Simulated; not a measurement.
# Na on Cu(110): the work function

The potential energy of an electron, averaged over planes parallel to the surface, for a clean slab of Cu(110) and one with Na on its upper face (PBE). Zero is each slab's Fermi level.

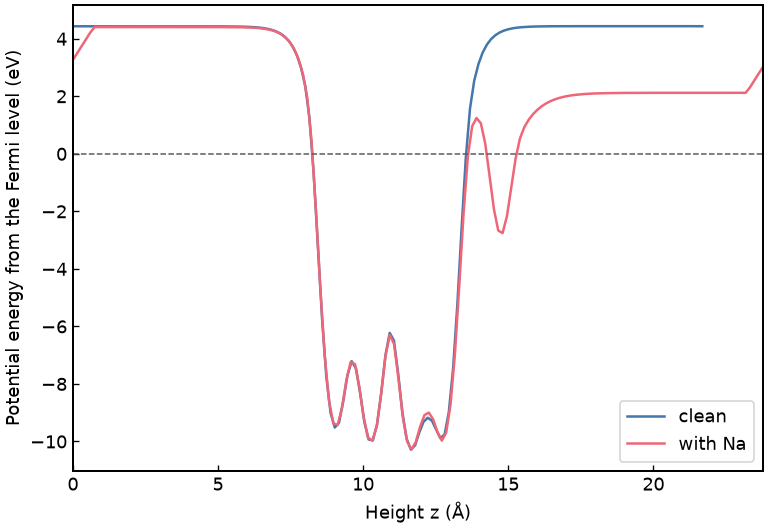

There is one Na atom to 18.4 Å² of surface. Na lowers the work function of the covered face from 4.43 to 2.12 eV; the bare lower face of the same slab stays at 4.40 eV. A drop means that the layer carries a dipole with its positive end outwards, of 0.24 e Å for each adsorbate. The slopes at the cell's edges are the counter-step of the dipole correction.

Unless a measurement is named, the values are calculated.

Measured cost of the runs behind these results (PBE, cutoff 420 eV), all on 4 threads of Arm Neoverse N1, shared host:

| run | formula | atoms | k-mesh | wall time |
| --- | --- | --- | --- | --- |
| relaxation of atoms | Cu | 4 | 12×12×1 | 61 s |
| relaxation of atoms and DOS | NaCu8 | 18 | 6×6×1 | 12 min |
